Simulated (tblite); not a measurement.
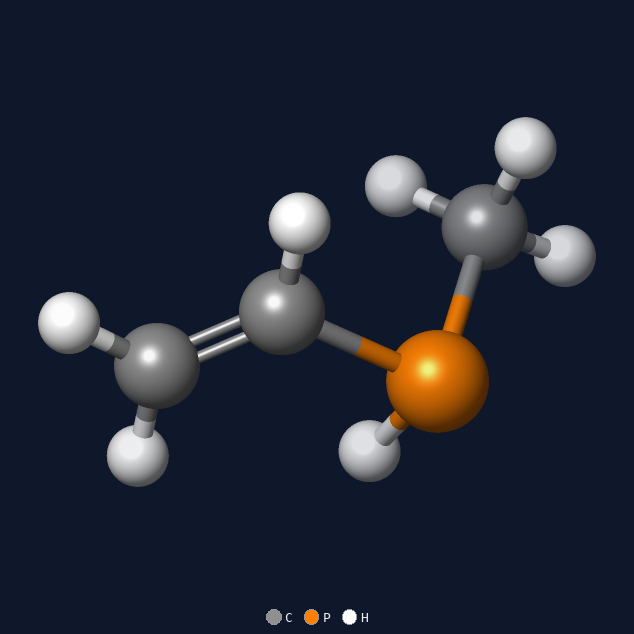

Ball-and-stick drawing of a structure.

The computed structure is the end point of a GFN2-xTB optimisation. A GFN2-xTB frequency run at this geometry shows a minimum.

Q: Which formula does it have?

A: C3H7P, 11 atoms: 3 carbon, 7 hydrogen and 1 phosphorus.

Q: Write the SMILES.

A: C=CPC

Q: Does it have rings?

A: It has no ring.

The GFN2-xTB harmonic vibrations run behind this (11 atoms in its input) took 0.13 s of wall time on one thread of Arm Neoverse V2, with a peak memory of 0.18 GiB. The host was shared, so the time is rough.
